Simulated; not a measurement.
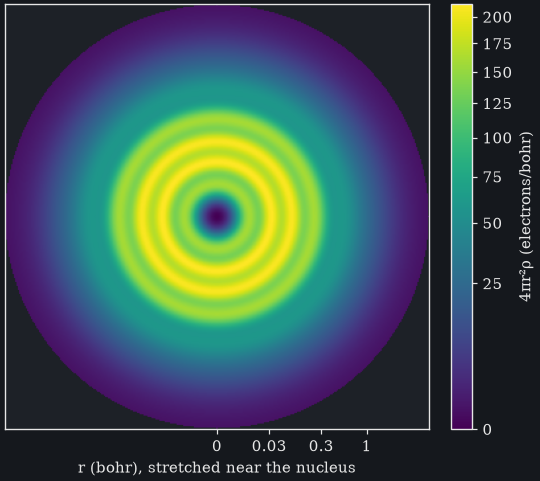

The radial density 4πr²ρ as a disc about the nucleus, with the radius drawn as r to the power 0.3. There are 5 maxima, at r = 0.00645, 0.0352, 0.100, 0.240 and 0.551 bohr, parted by minima at 0.0140, 0.0621, 0.173 and 0.477 bohr, inside which lie 1.8, 10.6, 30.2 and 63.2 electrons. The outermost maximum rises little above the minimum before it. The configuration has 7 principal shells, so not every shell has a maximum of its own.

# Run report: Rf³⁺, atomic calculation

System: the Rf³⁺ ion in the configuration [Rn] 5f14 7s1 (high spin).
Method: scalar-relativistic Kohn-Sham, BLYP, spin-polarised, spherical densities, point nucleus (the in-house radial solver).

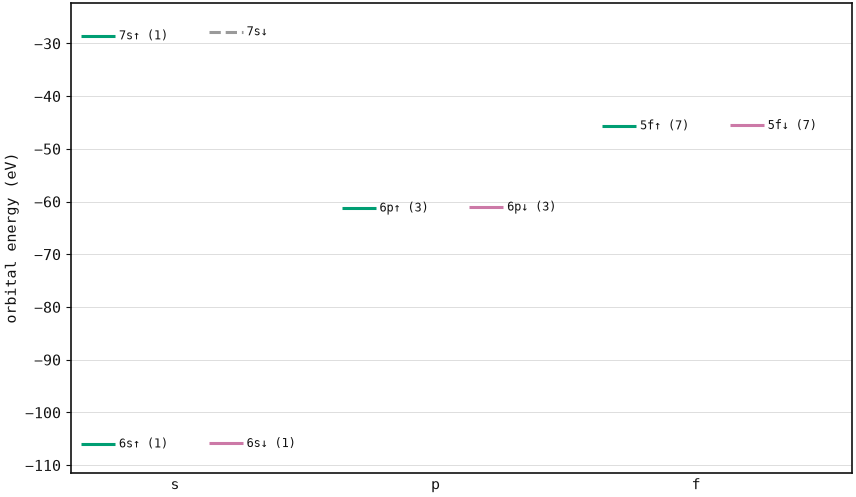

The outer levels are drawn by angular momentum (occupations in brackets, up spins at the left of each column and down spins at the right, empty levels dashed). The highest occupied level is 7s up at −28.6 eV. The highest 5 occupied levels, from the top down, are 7s up (−28.6 eV), 5f down (−45.6 eV), 5f up (−45.6 eV), 6p down (−61.1 eV), 6p up (−61.2 eV). The lowest empty level drawn is 7s down at −27.9 eV. The largest exchange splitting (down less up) among the shells drawn in both spins is that of 7s, 0.674 eV.

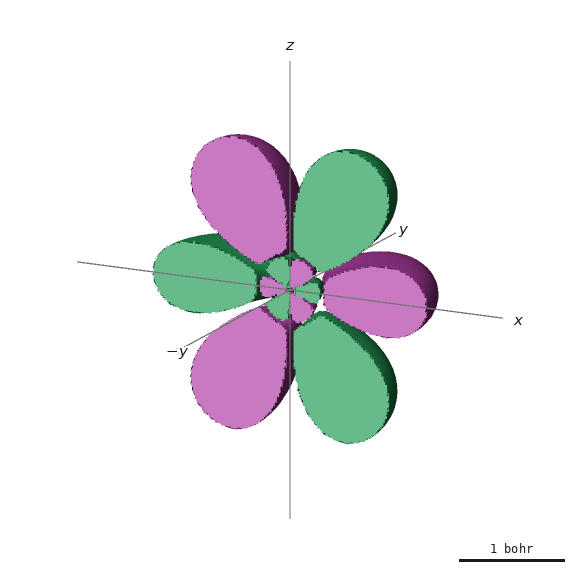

One occupied orbital of down spin is shown. The surface of constant |ψ| that holds about 85 % of the electron is drawn, green where ψ is positive and pink where it is negative, with the half in front of the xz plane cut away and the cut face painted. The radial function comes from the spherical calculation and is multiplied by a real spherical harmonic; the overall sign is chosen so that the largest lobe of P(r) is positive; at the scalar-relativistic level it is the large component. It is 5f(xz²) of down spin. It has the nodal plane yz and two cones about z and 1 radial node, at r = 0.344 bohr. The outermost maximum of P² lies at 0.741 bohr, ⟨r⟩ = 0.933 bohr, 90 % of the charge lies within 1.46 bohr, and the eigenvalue is −45.6 eV, with 7 electrons in the shell for this spin.

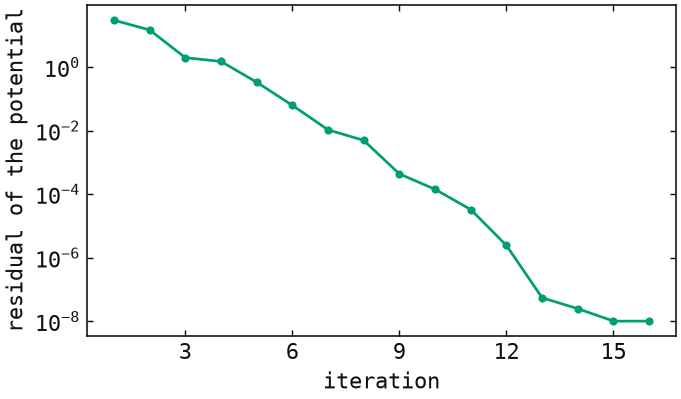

Convergence: residual of the potential against the iteration. The residual falls almost steadily, with no more than small rises or pauses. It goes from 30 to 1.0×10⁻⁸ in 16 steps.

These pictures come from the run below.

Input:
```
Z 104
configuration [Rn] 5f14 7s1
relativity scalar-relativistic
functional b88,lyp
spin polarised
nucleus point
c 137.035999084
max_iterations 90
```

Energies in input and log are in hartree, lengths in bohr.

The run was one of a batch that the task file lists, launched with:
```bash
python <driver script> task.json out
```

The program's output:
```
1s      1   1.0000       -5819.53034957
2s      1   1.0000       -1144.42449713
2p      1   3.0000        -898.13785571
3s      1   1.0000        -300.56265806
3p      1   3.0000        -234.13275753
3d      1   5.0000        -188.05565159
4s      1   1.0000         -82.66099277
4p      1   3.0000         -61.13220193
4d      1   5.0000         -43.57188148
4f      1   7.0000         -26.27727420
5s      1   1.0000         -20.37897935
5p      1   3.0000         -13.39797416
5d      1   5.0000          -7.26257323
5f      1   7.0000          -1.67731637
6s      1   1.0000          -3.89436129
6p      1   3.0000          -2.25076521
7s      1   1.0000          -1.04971152
1s      2   1.0000       -5819.52973118
2s      2   1.0000       -1144.42414831
2p      2   3.0000        -898.13754810
3s      2   1.0000        -300.56240922
3p      2   3.0000        -234.13252158
3d      2   5.0000        -188.05539937
4s      2   1.0000         -82.66056444
4p      2   3.0000         -61.13170937
4d      2   5.0000         -43.57134174
4f      2   7.0000         -26.27678322
5s      2   1.0000         -20.37837263
5p      2   3.0000         -13.39730921
5d      2   5.0000          -7.26153412
5f      2   7.0000          -1.67491137
6s      2   1.0000          -3.89151291
6p      2   3.0000          -2.24395412
7s      2   0.0000          -1.02495211
Etot -38524.72238093168
Ekin 48613.396156907766
Encl -100472.39835405651
Eh 13928.373314721404
Exc -594.0934985043425
err 1.0089914464965983e-08
it 16
```

Summary:

```
                       quantity                                                                 value
                        outcome                                                             converged
                   total energy                                                   −38524.7224 hartree
                 kinetic energy                                                    48613.3962 hartree
        electron–nucleus energy                                                  −100472.3984 hartree
                 Hartree energy                                                    13928.3733 hartree
    exchange–correlation energy                                                   −594.093499 hartree
radius at density 0.001 e/bohr³                                                             3.79 bohr
                 SCF iterations                                                                    16
                       hardware  1 thread of Arm Neoverse N1, 40 GiB of memory available, shared host
                      wall time                                                                0.54 s
```
